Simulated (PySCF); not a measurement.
## Electronic structure of C5H4N3 (SMILES Cn1[c]cnc1C#N) (doublet) in real space

Input

```
{"job": {"kind": "epr", "basis": "pcH-1"}, "charge": 0, "multiplicity": 2}
C     -1.241006    -1.117423    -0.191387
N      0.004946    -0.406528    -0.158861
C      1.211756    -0.869712    -0.558690
C      2.149919     0.106764    -0.364834
N      1.518692     1.168277     0.153956
C      0.228668     0.863099     0.279176
C     -0.769627     1.701799     0.784189
N     -1.617671     2.358529     1.193027
H     -1.065115    -2.112062    -0.597618
H     -1.655707    -1.204035     0.814897
H     -1.963518    -0.591546    -0.818640
H      3.199860     0.102151    -0.561242
```

Command:

```sh
OMP_NUM_THREADS=1 python probes_run.py task.json out
```

Geometry: GFN2-xTB.

Computed with UKS B3LYP, pcH-1 on C H N, non-relativistic, mean-field spin-orbit, GIAO (PySCF 2.14.0, density-fitted response routines).

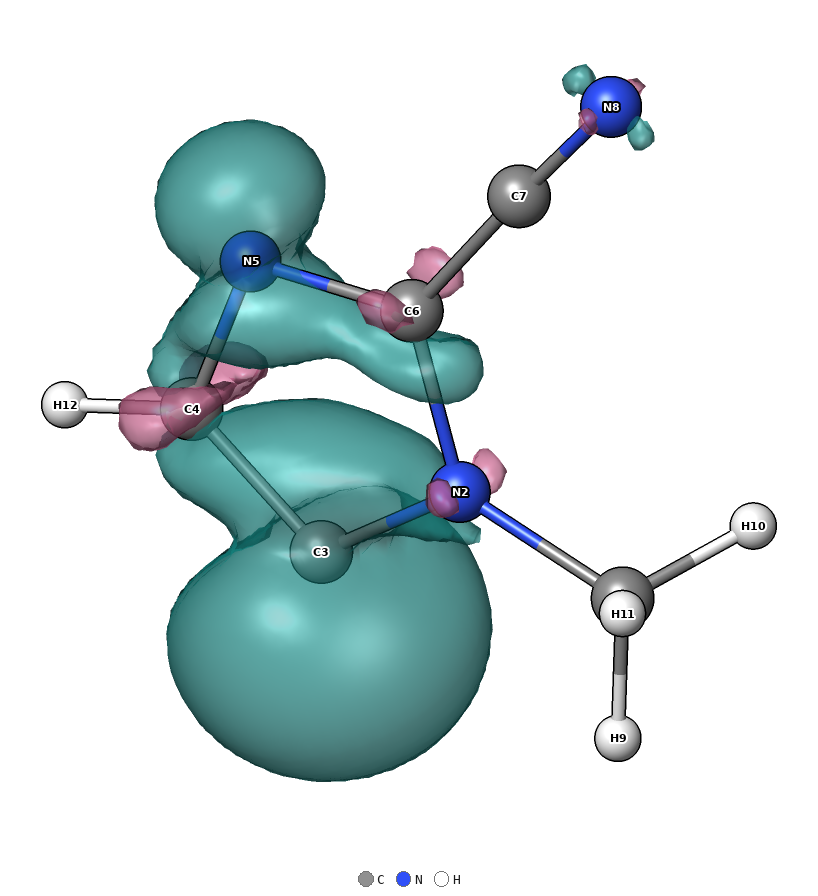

Figure 1. Isosurfaces of the spin density (α minus β) at +0.02 (teal) and −0.02 e/Å³ (pink), seen at an oblique angle.

Which atoms carry the spin?

Answer. The unpaired spin (1 electron) lies mostly on C3 (about 0.8) and N5 (about 0.1), in electrons by Hirshfeld's partition.

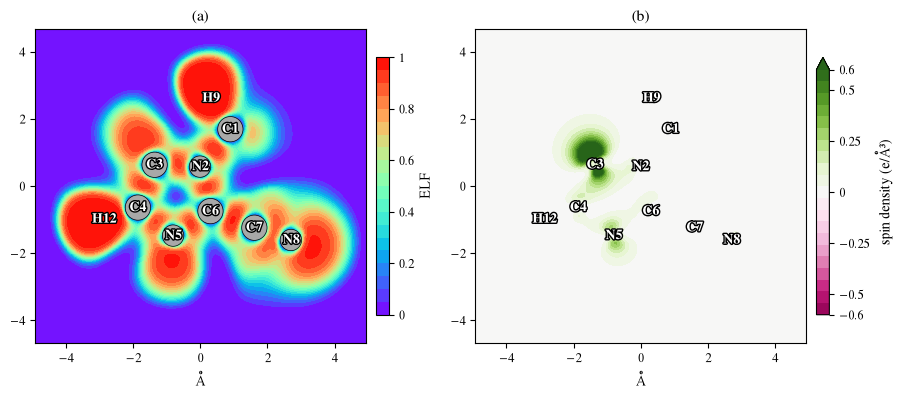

Figure 2. (a) ELF; (b) spin density on the plane of atoms C1, N2 and C3. Grey discs cover the atomic cores in the ELF map.

What do the fields say about this system?

Answer.
- The plane passes through C, N and H nuclei.
- C–N (1.15 Å): the ELF peaks at about 0.85 between the atoms: a multiple bond.
- C–C (1.37 Å): the ELF peaks at about 0.90 between the atoms: localised, covalent bonding.
- C–H (1.07 Å): the ELF climbs to about 1 towards the hydrogen, as it does in any bond to H; an ordinary covalent bond to hydrogen.
- C–N (1.33 Å): the ELF peaks at about 0.90 between the atoms: localised, covalent bonding.
- The ELF also peaks beside N5, N8 and C3, away from the bonds: non-bonding electrons, paired or unpaired.

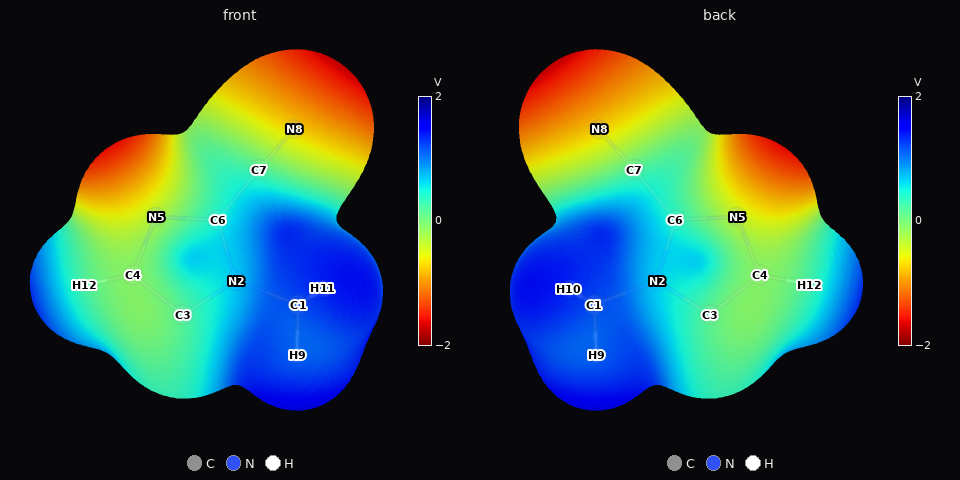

Figure 3. The molecular electrostatic potential painted on the density surface at 0.002 e/bohr³, seen from the front and from behind; red is negative and blue positive.

Describe the electrostatic potential map.

Answer. The most negative region (about −1.7 V) lies over N8, the most positive (about +1.6 V) over H9. N8 is the likeliest acceptor of a hydrogen bond.

Run time: the PySCF run behind this (12 atoms in its input) took 50 s on one thread of Arm Neoverse V1, with a peak memory of 0.87 GiB. The host was shared with other jobs, which can slow a run.
